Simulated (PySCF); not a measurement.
C₄H₂O₂: excited-state calculation

- system: C₄H₂O₂ (diketocyclobutene)
- method: TDDFT KT3/6-31++G**, vertical, gas phase, core orbitals frozen in the response (PySCF 2.14.0)

Some settings of this run were made unusual or wrong on purpose. The geometry comes from this level: GFN2-xTB.

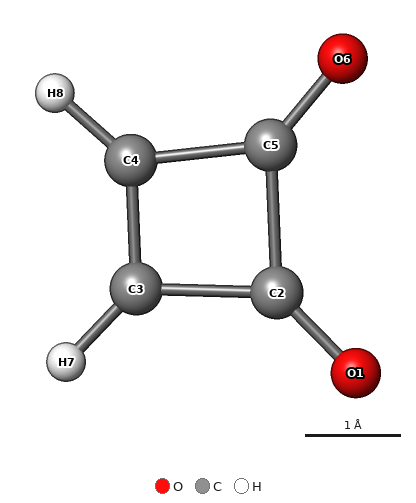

The structure as given in the input (ball-and-stick view, seen on its broad side; atoms are numbered from 1 in the order of the input).

## The input
```
{"job": {"kind": "uv", "xc": "KT3", "basis": "6-31++G**", "nstates": 12, "ntriplets": 0, "tda": false, "scf": {"guess": "1e", "max_cycle": 51}}, "charge": 0, "multiplicity": 1}
O     -1.582899     1.617403     0.022514
C     -0.741216     0.774793     0.008540
C     -0.707153    -0.718275     0.028881
C      0.641244    -0.780331    -0.011302
C      0.810362     0.703437    -0.038326
O      1.725044     1.465286    -0.077951
H     -1.482820    -1.461424     0.063181
H      1.346496    -1.591476    -0.020100
```

The first line tells a small driver script what to run in PySCF; the rest is the geometry in Å.

Command:
```bash
OMP_NUM_THREADS=1 python <driver script> task.json out
```

## What the program printed
```
final grid: 77992 points
cycle   1  E = -223.4129870667  dE =  4.653e+01  |g| = 9.229e+00  |ddm| = 1.907e+03
cycle   2  E = -260.0210337907  dE = -3.661e+01  |g| = 9.084e+00  |ddm| = 1.958e+03
cycle   3  E = -297.4053494835  dE = -3.738e+01  |g| = 4.462e+00  |ddm| = 5.304e+01
cycle   4  E = -306.0861536685  dE = -8.681e+00  |g| = 2.667e+00  |ddm| = 1.254e+01
cycle   5  E = -306.4370939030  dE = -3.509e-01  |g| = 2.667e+00  |ddm| = 3.115e+01
cycle   6  E = -308.3783595882  dE = -1.941e+00  |g| = 8.103e-01  |ddm| = 3.049e+01
cycle   7  E = -308.2684892834  dE =  1.099e-01  |g| = 1.085e+00  |ddm| = 2.374e+00
cycle   8  E = -308.5191685532  dE = -2.507e-01  |g| = 1.529e-01  |ddm| = 1.292e+00
cycle   9  E = -308.5212632294  dE = -2.095e-03  |g| = 1.091e-01  |ddm| = 2.904e-01
cycle  10  E = -308.5234180146  dE = -2.155e-03  |g| = 6.457e-02  |ddm| = 2.390e-01
cycle  11  E = -308.5244314123  dE = -1.013e-03  |g| = 1.905e-02  |ddm| = 1.583e-01
cycle  12  E = -308.5245181883  dE = -8.678e-05  |g| = 5.423e-03  |ddm| = 7.532e-02
cycle  13  E = -308.5245220561  dE = -3.868e-06  |g| = 3.724e-03  |ddm| = 1.248e-02
cycle  14  E = -308.5245254350  dE = -3.379e-06  |g| = 7.340e-04  |ddm| = 7.354e-03
cycle  15  E = -308.5245255623  dE = -1.273e-07  |g| = 2.201e-04  |ddm| = 1.856e-03
cycle  16  E = -308.5245255739  dE = -1.164e-08  |g| = 5.342e-05  |ddm| = 5.167e-04
cycle  17  E = -308.5245255748  dE = -8.764e-10  |g| = 2.397e-06  |ddm| = 1.877e-04
converged SCF energy = -308.5245255748

Static polarisability (au): isotropic 48.814, principal 26.594 58.751 61.097

Singlet excitations
state   eV       nm        f      main configurations
  1   2.7520    450.5   0.00000   H->L 1.00
  2   3.3682    368.1   0.00006   H->L+1 1.00
  3   4.5764    270.9   0.00000   H-1->L 1.00
  4   5.1092    242.7   0.00000   H-1->L+1 1.00
  5   5.4080    229.3   0.01698   H->L+2 0.98
  6   5.8886    210.5   0.08266   H-2->L 0.84
  7   5.9406    208.7   0.02840   H->L+3 0.97
  8   5.9863    207.1   0.03007   H-2->L+1 0.47, H->L+4 0.34, H-3->L 0.17
  9   6.0614    204.5   0.02328   H->L+4 0.66, H-2->L+1 0.20, H-3->L 0.13
 10   6.8557    180.8   0.00294   H->L+5 1.00
 11   7.1191    174.2   0.04226   H->L+6 0.42, H-3->L 0.40, H-2->L+1 0.11
 12   7.1949    172.3   0.00918   H-1->L+2 0.99
```

## Outcome

| quantity | value |
| --- | --- |
| outcome | converged |
| total energy | −308.524526 hartree |
| HOMO | −6.12 eV |
| LUMO | −3.44 eV |
| dipole moment | 4.55 D |
| mean polarisability | 48.81 a.u. |
| lowest excitation | 2.75 eV |
| hardware | 1 CPU thread, shared host |
| wall time | 14 s |
| peak memory | 0.47 GiB |

## Diagnosis

Some settings of this run were drawn to be unusual or wrong. It converged; results that depend on the unusual settings are not reference values.

Hardware used: one thread of Arm Neoverse V1. The machine was shared with other jobs.
